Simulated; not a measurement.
# PtS2 monolayer (1T) under biaxial strain in the plane of the sheet

Aim: how do the optical modes of PtS2 monolayer (1T) shift and split under this strain?

Method: DFT PBEsol, scalar-relativistic, plane waves, PAW; PAW set soft_1.

## (1) The structure

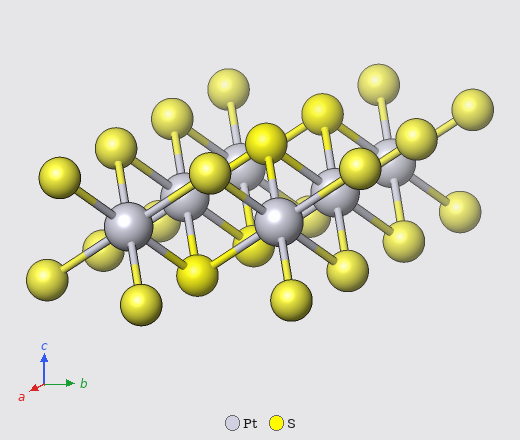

The cell as given, slightly off an axis (platinum light grey, sulfur yellow). 2×1×1 cells are drawn. Some periodic images of atoms are drawn too.

The cell holds 3 atoms: 1 Pt and 2 S. Cell: a = 3.520 Å, b = 3.520 Å, c = 29.504 Å, α = 90.0°, β = 90.0°, γ = 120.0°. Vacuum lies along c. The height across the vacuum is the one that the program set for its solve, not the one typed.

Coordinates:

```cif
data_structure
_symmetry_space_group_name_H-M 'P 1'
_symmetry_Int_Tables_number 1
_cell_length_a 3.5200
_cell_length_b 3.5200
_cell_length_c 29.5040
_cell_angle_alpha 90.000
_cell_angle_beta 90.000
_cell_angle_gamma 120.000
_cell_volume 316.59
loop_
_atom_site_label
_atom_site_type_symbol
_atom_site_fract_x
_atom_site_fract_y
_atom_site_fract_z
_atom_site_occupancy
Pt1 Pt 0.00000 0.00000 0.33894 1
S2 S 0.33333 0.66667 0.38727 1
S3 S 0.66667 0.33333 0.29060 1
```

## (2) A rough relaxation first

The start is far from rest, so a relaxation with loose tolerances brings it close first. The program lengthens the typed cell of 20.0 Å along the normal to 29.5 Å, as its cut-off of the electrostatics needs, and moves no atom.

Contents of input.yaml:

```yaml
crystal:
  lattice:
    - [3.52, 0.0, 0.0]
    - [-1.76, 3.04841, 0.0]
    - [0.0, 0.0, 20.0]
  atoms:
    - { symbol: Pt, position: [0.0, 0.0, 0.5] }
    - { symbol: S, position: [0.333333, 0.666667, 0.5713] }
    - { symbol: S, position: [0.666667, 0.333333, 0.4287] }
  periodic: [true, true, false]
kpoints:
  mp_grid: { grid: [6, 6, 1] }
hamiltonian:
  xc: pbesol
  pseudopotentials: { kind: paw, paw: { folder: soft_1 }, xc_functional: pbe }
scf:
  occupations: { method: gaussian, width: 0.1 }
output:
  forces: true
  stress: true
  eigenvalues: true
relax:
  adjacent_minimum: "off"
  f_tol: 0.05
  max_steps: 80
  cell: { stress_2d_tol: 0.02 }
```

Launch:

```
dft run input.yaml --threads 4 --pin off --max-ram 16384MiB --backend cpu --events-out ev --progress --plain --runs-dir out
```

Numbers of over 12 decimals in the logs are rounded to 6 here.

What it wrote:

```text
[...]
F+E_penalty+E_count = -14156.38308816 eV   max|allowed force component| = 2.921e-3 eV/Å   (the final SCF, on the basis selected at the relaxed cell)
  cell:  # Å, volume = 319.5906 Å³
    - [3.536643, 0.0, 0]
    - [-1.768321, 3.062823, 0]
    - [0, 0, 29.504]
  atoms:
    - { symbol: Pt, position: [0, 0, 0.338937] }
    - { symbol: S, position: [0.333333, 0.666667, 0.380133] }
    - { symbol: S, position: [0.666667, 0.333333, 0.297741] }
[key lines of the parts left out:]
SCF converged after 7 iterations
Free energy (F): -14156.383088 eV
Fermi energy:    -5.319802 eV
P = ½ c Tr σ = 0.0158 N/m
```

It took 4.8 s on 4 threads of Arm Neoverse V2, shared host; peak memory 0.53 GiB; 17 s of CPU time.

Relaxation path:

```csv
step,energy less that of the first step (eV),largest force component (eV/Å),volume (Å³)
1,0.0000,2.2322,316.59
2,-0.4765,0.0099,315.10
3,-0.4801,0.0141,318.84
4,-0.4802,0.0030,319.59
5*,-0.4803,0.0029,319.59
```

Relaxation steps marked * repeat the geometry before them on a plane-wave basis chosen anew for their cell, so energy and pressure can jump there.

Forces are held to the 12 operations that the run works with; a distortion that breaks them can't arise in this run.

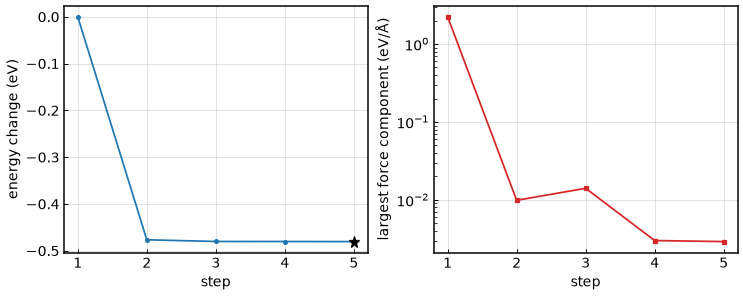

Energy and largest force along the relaxation. Stars mark steps on a basis chosen anew.

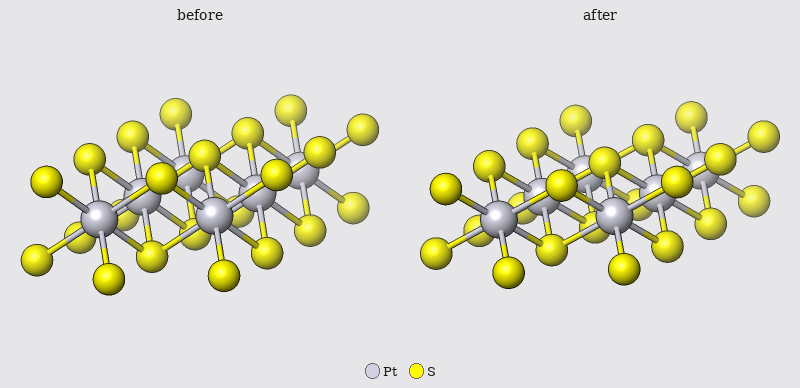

The structure before and after the relaxation, drawn at the same scale.

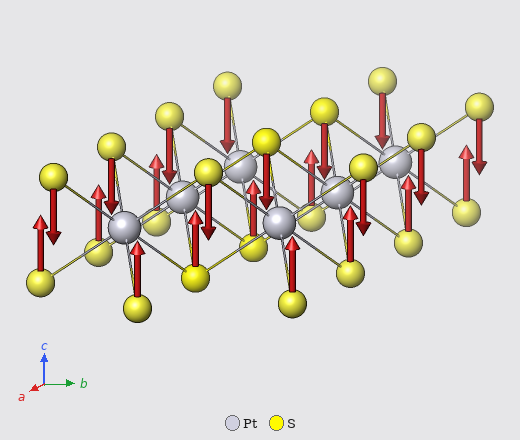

Displacements in the relaxation, exaggerated, measured against the changing cell; the longest in the cell stands for 0.21 Å. 2×1×1 cells are drawn. Some periodic images of atoms are drawn too.

```csv
cell as run,before,after,change
a (Å),3.520,3.537,+0.5 %
b (Å),3.520,3.537,+0.5 %
```

The atoms that moved most (Å, along periodic axes as changes of fractional coordinates times the final cell, across vacuum about the mean position):

```csv
atom,dx,dy,dz,length
S2,0.000,0.000,-0.211,0.211
S3,0.000,0.000,0.211,0.211
```

The relaxed structure:

```xyz
3
Lattice="3.5366 0.0000 0.0000 -1.7683 3.0628 0.0000 0.0000 0.0000 29.5040" Properties=species:S:1:pos:R:3
Pt    0.0000    0.0000   10.0000
S     0.0000    2.0419   11.2154
S     1.7683    1.0209    8.7846
```

A gap read on the k-mesh alone can miss the band edges.

This step gave:

- gap on the k-mesh: 2.063 eV
- area per atom: 3.611 Å²

The relaxation ends with a largest force component of 0.0029 eV/Å.

## (3) Relaxation

The cell and atoms are relaxed, since residual forces and stress would shift the frequencies.

Contents of input.yaml:

```yaml
crystal:
  lattice:
    - [3.53664299, 0.0, 0.0]
    - [-1.768321495, 3.0628226735, 0.0]
    - [0.0, 0.0, 29.504]
  atoms:
    - { symbol: Pt, position: [0.0, 0.0, 0.3389370933] }
    - { symbol: S, position: [0.3333333333, 0.6666666667, 0.3801328872] }
    - { symbol: S, position: [0.6666666667, 0.3333333333, 0.2977412993] }
  periodic: [true, true, false]
kpoints:
  mp_grid: { grid: [9, 9, 1] }
hamiltonian:
  xc: pbesol
  pseudopotentials: { kind: paw, paw: { folder: soft_1 }, xc_functional: pbe }
scf:
  occupations: { method: gaussian, width: 0.02 }
output:
  forces: true
  stress: true
  eigenvalues: true
  write_density: true
  write_potential: true
  elf: true
  volumetric_format: npy
relax:
  adjacent_minimum: "off"
  f_tol: 0.005
  max_steps: 80
  cell: { stress_2d_tol: 0.02 }
```

What it wrote:

```text
[...]
Crystal: 3 atoms, lattice volume = 319.591 Å³
Basis set: ecut = 420 eV, 6165 PW (Γ), exchange–correlation on 48×48×400 points (8 copies of the dense FFT grid, shifted against one another)
Bands: 19, of which v1, the nominal top of the filled ones, is band 15 counted from 1 (14 counted from 0)
Symmetry: 12 space group operations
[...]
k-points: 12 of 81
[...]
SCF iter   1: F=—  HF=-14157.733485 eV  |F-HF|=—  |Δ(HF+E_count)|=         —  Δρ=4.21e-2  dr2=6.70e0  ethr=3.10e-3  ⟨swp⟩=16.7  Hψ=2370  notcnv=0
[...]
SCF iter   9: F=-14156.381799 eV  HF=-14156.381799 eV  |F-HF|=1.84e-8  |Δ(HF+E_count)|=   6.74e-9  Δρ=1.91e-6  dr2=2.75e-8  ethr=3.33e-10  ⟨swp⟩=13.1  Hψ=1974  notcnv=0
SCF 1 converged in 9 iterations: F = -14156.381799 eV  dr2 = 2.75e-8
[...]
relax step   1: F+E_penalty+E_count = -14156.38179923 eV  Δ(F+E_penalty+E_count) = +0.000e0 eV  max|allowed force component| = 1.163e-2 eV/Å  Δτ_max = 0.0000 Å  P = +0.010 N/m  Ω = 319.591 Å³  fix = [c, alpha, beta]  reactions: c +0.000 N/m  (9 SCF iters, dr2 threshold 1.00e-7 eV, accepted)
Crystal: 3 atoms, lattice volume = 319.433 Å³
[...]
SCF iter   5: F=-14156.381820 eV  HF=-14156.381820 eV  |F-HF|=2.49e-9  |Δ(HF+E_count)|=   8.78e-9  Δρ=1.12e-6  dr2=3.71e-9  ethr=2.82e-11  ⟨swp⟩=15.2  Hψ=2532  notcnv=0
SCF 2 converged in 5 iterations: F = -14156.381820 eV  dr2 = 3.71e-9
relax step   2: F+E_penalty+E_count = -14156.38182002 eV  Δ(F+E_penalty+E_count) = -2.079e-5 eV  max|allowed force component| = 4.074e-3 eV/Å  Δτ_max = 0.0017 Å  P = -0.010 N/m  Ω = 319.433 Å³  energy of the carried Pulay correction = +7.993e-6 eV  fix = [c, alpha, beta]  reactions: c -0.000 N/m  (5 SCF iters, dr2 threshold 8.45e-9 eV, accepted)
[...]
SCF iter   1: F=—  HF=-14156.381850 eV  |F-HF|=—  |Δ(HF+E_count)|=         —  Δρ=1.84e-6  dr2=1.01e-8  ethr=2.15e-7  ⟨swp⟩=6.1  Hψ=3624  notcnv=0
eigensolver tolerance schedule: the retry pair's looser diagonalisation over-reported the residual by 6405.89 of it (diagonalisation noise at 0.80 of the residual, at the tolerance the schedule requests for it); recorded, not acted on — ethr = c·dr2/N_el stays at c = 1.0e-1
SCF iter   2: F=—  HF=-14156.381813 eV  |F-HF|=—  |Δ(HF+E_count)|=   3.72e-5  Δρ=1.42e-6  dr2=8.28e-9  ethr=3.36e-11  ⟨swp⟩=6.5  Hψ=963  notcnv=0
[...]
SCF iter   7: F=-14156.381813 eV  HF=-14156.381813 eV  |F-HF|=4.73e-11  |Δ(HF+E_count)|=  2.18e-11  Δρ=1.56e-8  dr2=1.13e-12  ethr=1.00e-12  ⟨swp⟩=10.3  Hψ=1755  notcnv=0
SCF 3 converged in 7 iterations: F = -14156.381813 eV  dr2 = 1.13e-12
relax step   3: F+E_penalty+E_count = -14156.38181285 eV  Δ(F+E_penalty+E_count) = +7.171e-6 eV  max|allowed force component| = 4.071e-3 eV/Å  Δτ_max = 0.0000 Å  P = -0.010 N/m  Ω = 319.433 Å³  fix = [c, alpha, beta]  reactions: c -0.000 N/m  stress off target by 1.01e-2 N/m on what of the cell is left free  SCF on the basis re-selected at this cell (its energy is not comparable with the rows above)  (7 SCF iters)
basis re-selected at this cell: Δ(F+E_penalty+E_count) = +7.171e-6 eV, ΔP = -0.000 N/m vs the last step (what re-selecting the basis moved, of the pressure what is left beyond the Pulay correction that the steps carried, after the strain that the cell walked since its last selection, with what the two solves' SCF thresholds leave and, on support functions, any second-order correction that the steps lacked; it is no m [...]
SCF converged after 7 iterations
Free energy (F): -14156.381813 eV
[...]
Internal energy: -14156.381813 eV  (E = F + TS)
E sigma→0 (E₀):  -14156.381813 eV
Fermi energy:    -5.479521 eV
[...]
--- Forces (eV/Å), atoms counted from 1 ---
  atom   1  Pt     0.00000000    -0.00000000     0.00000000
  atom   2  S     -0.00000000    -0.00000000    -0.00407057
  atom   3  S     -0.00000000     0.00000000     0.00407057
  max |Σ_I F_I| component: 2.08e-17 eV/Å
--- 2D stress c σ (N/m, compression-positive) ---
       -0.010103      -0.000000      -0.000000
        0.000000      -0.010103      -0.000000
       -0.000000      -0.000000      -0.000000
  P = ½ c Tr σ = -0.0101 N/m
--- Band table (eV; the first three rows and the last of 12) ---
  k-point 0: bands = [... 11 lower, -7.1482, -7.0716, -6.6344, -6.6344, -3.0329, -3.0329, -0.8467, -0.6524]
  k-point 1: bands = [... 11 lower, -7.7694, -6.8309, -6.5709, -6.3904, -3.7644, -3.2415, -0.4930, -0.2695]
  k-point 2: bands = [... 11 lower, -8.3658, -6.6748, -6.6167, -6.4698, -4.5686, -3.4907, 0.0035, 0.3001]
  k-point 11: bands = [... 11 lower, -8.9467, -8.7062, -7.0909, -7.0909, -4.1727, -4.1727, 0.6037, 2.6426]
--- Relaxed structure (2 steps of the walk, 2 accepted, 1 SCFs on fresh bases) ---
[...]
cell:  # Å, volume = 319.4331 Å³
    - [3.535772, 0.0, 0]
    - [-1.767886, 3.062068, 0]
    - [0, 0, 29.504]
  atoms:
    - { symbol: Pt, position: [0, 0, 0.338937] }
    - { symbol: S, position: [0.333333, 0.666667, 0.380190] }
    - { symbol: S, position: [0.666667, 0.333333, 0.297684] }
```

Run time: 5 s. Hardware: 4 threads; peak memory 0.59 GiB; 18 s of CPU time.

Little changed from the start: no atom moved by 0.005 Å and no cell edge by 0.1 %.

Numbers from this step:

```yaml
gap_on_the_k_mesh: 1.822 eV
area_per_atom: 3.609 Å²
```

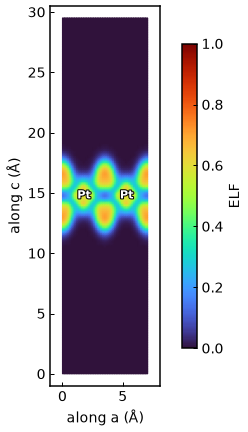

ELF in the ac plane at fractional y = 0.000, with atoms of Pt within 0.2 Å of it. It is the smooth field of the valence electrons, not physical close to the nuclei. The map starts off the cell's origin, so that atoms lie inside it.

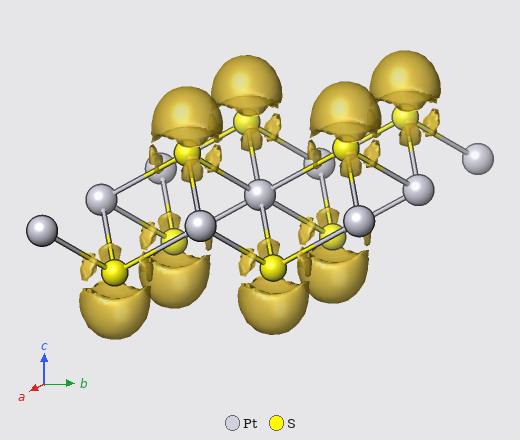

Surface of ELF = 0.85. 2×2×1 cells are drawn.

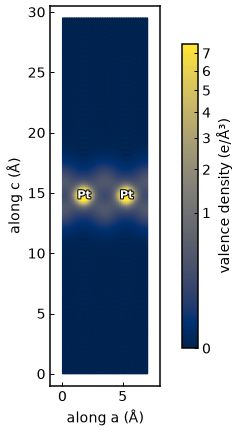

Valence density in the ac plane at fractional y = 0.000, with atoms of Pt within 0.2 Å of it. It is the smooth field of the valence electrons, not physical close to the nuclei. The map starts off the cell's origin, so that atoms lie inside it. The colour scale is stretched toward low values.

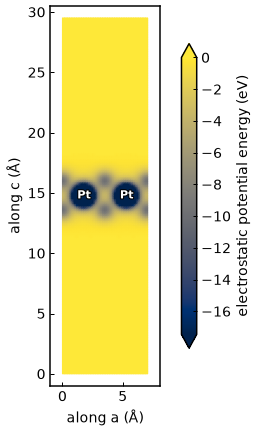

Electrostatic potential energy in the ac plane at fractional y = 0.000, with atoms of Pt within 0.2 Å of it. With pseudopotentials it is smooth inside the atoms' cores, unlike the true potential. The map starts off the cell's origin, so that atoms lie inside it.

## (4) Tight relaxation

Phonons need small forces and stress, so the relaxation is finished with tight tolerances on 9×9×1 k points.

input.yaml, the sections that differ from step 3:

```yaml
crystal:
  lattice:
    - [3.5357715393, 0.0, 0.0]
    - [-1.7678857697, 3.062067975, 0.0]
    - [0.0, 0.0, 29.504]
  atoms:
    - { symbol: Pt, position: [0.0, 0.0, 0.3389370933] }
    - { symbol: S, position: [0.3333333333, 0.6666666667, 0.3801902729] }
    - { symbol: S, position: [0.6666666667, 0.3333333333, 0.2976839136] }
  periodic: [true, true, false]
scf:
  occupations: { method: fixed }
output:
  forces: true
  stress: true
  eigenvalues: true
relax:
  adjacent_minimum: "off"
  f_tol: 0.001
  max_steps: 60
  cell: { stress_2d_tol: 0.002 }
# kpoints, hamiltonian: as in step 3
```

What it wrote:

```text
[...]
Crystal: 3 atoms, lattice volume = 319.433 Å³
Basis set: ecut = 420 eV, 6165 PW (Γ), exchange–correlation on 48×48×400 points (8 copies of the dense FFT grid, shifted against one another)
Bands: 19, of which v1, the nominal top of the filled ones, is band 15 counted from 1 (14 counted from 0)
Symmetry: 12 space group operations
[...]
k-points: 12 of 81
[...]
--- Relaxed structure (3 steps of the walk, 3 accepted, 1 SCFs on fresh bases) ---
[...]
cell:  # Å, volume = 319.4470 Å³
    - [3.535849, 2.886810816593452e-11, 0]
    - [-1.767924, 3.062135, 0]
    - [0, 0, 29.504]
  atoms:
    - { symbol: Pt, position: [0, 0, 0.338937] }
    - { symbol: S, position: [0.333333, 0.666667, 0.380178] }
    - { symbol: S, position: [0.666667, 0.333333, 0.297696] }
[key lines of the parts left out:]
SCF converged after 8 iterations
Free energy (F): -14156.381815 eV
Fermi energy:    -6.390493 eV
P = ½ c Tr σ = -0.0002 N/m
```

Run time: 5.8 s. Hardware: 4 threads; peak memory 0.58 GiB; 21 s of CPU time.

Little changed from the start: no atom moved by 0.005 Å and no cell edge by 0.1 %.

The largest force component left is 0.0096 meV/Å, within the tolerances set.

## (5) Modes at rest

The force constants come from the linear response of the density to a displacement.

The modes at rest are the reference of the series.

input.yaml, the sections that differ from step 4:

```yaml
crystal:
  lattice:
    - [3.5358486852, 0.0, 0.0]
    - [-1.7679243426, 3.0621347853, 0.0]
    - [0.0, 0.0, 29.504]
  atoms:
    - { symbol: Pt, position: [0.0, 0.0, 0.3389370933] }
    - { symbol: S, position: [0.3333333333, 0.6666666667, 0.3801783493] }
    - { symbol: S, position: [0.6666666667, 0.3333333333, 0.2976958373] }
  periodic: [true, true, false]
output:
  eigenvalues: true
phonons:
  method: dfpt
# kpoints, hamiltonian, scf: as in step 4
# relax: removed
```

What it wrote:

```text
Warning: crystal.symmetry: narrowed to the stabiliser of the run's FFT grids — unitary ops 12 → 6. A phonons.method: dfpt run fills in the rows of the dynamical matrix that it does not solve by its symmetry operations, which is exact only for operations that map its FFT grids onto themselves: filled in by any other, the frequencies could depend on the order in which like atoms are typed, or, by more than the grids' own error, on where the crystal sits among the grids' points. Excluded: 6 operations. The run can therefore solve more perturbations, solve them on more k-points, or both, and cost more. [rest of the remark cut]
[...]
Crystal: 3 atoms, lattice volume = 319.447 Å³
Basis set: ecut = 420 eV, 6165 PW (Γ), exchange–correlation on 48×48×400 points (8 copies of the dense FFT grid, shifted against one another)
Bands: 19, of which v1, the nominal top of the filled ones, is band 15 counted from 1 (14 counted from 0)
Symmetry: 12 space group operations
k-points: 25 of 81 (irreducible under 2 space group operations, time reversal used)
[...]
SCF iter   1: F=—  HF=-14157.731821 eV  |F-HF|=—  |Δ(HF+E_count)|=         —  Δρ=4.20e-2  dr2=6.65e0  ethr=3.10e-3  ⟨swp⟩=7.9  Hψ=3130  notcnv=0  defer=49
[...]
SCF iter  11: F=-14156.381815 eV  HF=-14156.381815 eV  |F-HF|=9.09e-12  |Δ(HF+E_count)|=  1.86e-10  Δρ=7.75e-8  dr2=2.15e-11  ethr=1.00e-12  ⟨swp⟩=25.1  Hψ=6634  notcnv=0
SCF 1 converged in 11 iterations: F = -14156.381815 eV  dr2 = 2.15e-11
[...]
DFPT response loops at Γ: preconditioner auto → none (the input reference at scf.mixing.eps_inf says where Resta's filter doesn't serve); β = 0.50; Broyden in place of MSR1
SCF converged after 11 iterations
Free energy (F): -14156.381815 eV
[...]
Internal energy: -14156.381815 eV  (E = F + TS)
E sigma→0 (E₀):  -14156.381815 eV
Fermi energy:    -6.390496 eV
[...]
--- Band table (eV; the first three rows and the last of 25) ---
  k-point 0: bands = [... 11 lower, -7.1474, -7.0714, -6.6351, -6.6351, -3.0321, -3.0321, -0.8464, -0.6530]
  k-point 1: bands = [... 11 lower, -7.7693, -6.8305, -6.5716, -6.3905, -3.7639, -3.2408, -0.4928, -0.2699]
  k-point 2: bands = [... 11 lower, -8.3660, -6.6756, -6.6162, -6.4697, -4.5684, -3.4901, 0.0030, 0.3002]
  k-point 24: bands = [... 11 lower, -8.4876, -7.9477, -7.5159, -6.4595, -4.4395, -3.7563, 0.4788, 1.0793]
--- Phonons (Γ-DFPT): 6 representative perturbations + reference, on 25 of 81 k-points (Σ response iterations 29) ---
  ASR residual: 2.784e-4 → 0.000e0 eV/Å²; symmetrization residual: 1.037e-5 eV/Å²
  The last average, over the group as it would stand without the narrowing to the FFT grids, took up to 7.021e-7 eV/Å² of the zone centre's force constants
  ASR residual per site (eV/Å²): 2.78e-4 5.43e-5 5.71e-5
  Γ frequencies (cm⁻¹): 0.00 0.00 0.00 300.02 300.02 320.25 320.25 325.78 335.21
  non-analytic LO–TO correction: not included (Born effective charges unavailable; polar crystals: no LO–TO splitting at Γ)
```

Wall time 28 s (4 threads); peak memory 0.94 GiB.

The column dr2 measures how far the density is from self-consistency, as an energy; F and HF (Harris–Foulkes) agree once it is small.

This step gave:

```yaml
sum_rule_residual_before_enforcement: 2.78e-4 eV/Å²
point_group: -3m
highest_optical_mode_at_the_zone_centre_no_lo_to_term: 335.2 cm⁻¹
lowest_optical_zone_centre_mode: 300.0 cm⁻¹
```

Without the LO-TO term. Patterns of degenerate modes are one choice out of their space. Modes at Γ, with each element's share of the kinetic energy:

```csv
mode,frequency (cm⁻¹),symmetry,Pt %,S %
1,0.0,acoustic,75,25
2,0.0,acoustic,75,25
3,0.0,acoustic,75,25
4,300.0,Eg,0,100
5,300.0,Eg,0,100
6,320.2,Eu,25,75
7,320.2,Eu,25,75
8,325.8,A2u,25,75
9,335.2,A1g,0,100
```

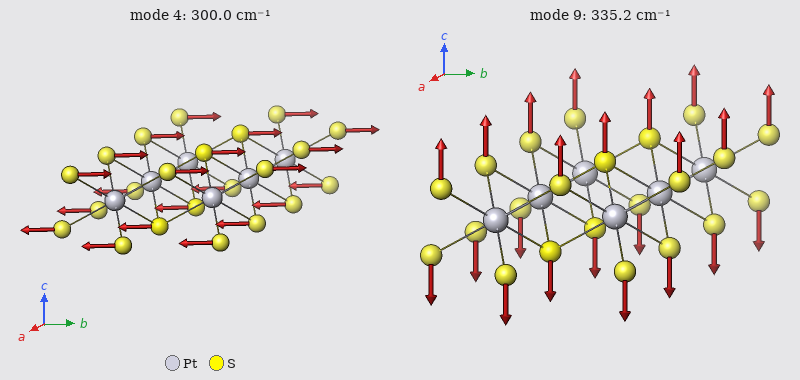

Displacement patterns of modes 4 and 9 at Γ; arrows are exaggerated. 2×1×1 cells are drawn. Some periodic images of atoms are drawn too.

Before it was imposed, the acoustic sum rule was missed by 2.8e-4 eV/Å². Small misses are needed for a sound result but don't prove that mesh and cutoff are converged. The lowest optical mode is real, 300 cm⁻¹.

(Part 1 of 2 ends here.)

[Logs are printed without paths, hosts, clocks, repeated set-up lines and the standing remarks that a program may print on its own settings, such as how far it seeks lower states.]

[Hosts, paths, dates, database ids (printed as entryN), source tags and the programs' standing remarks are cut or masked in the printed files.]
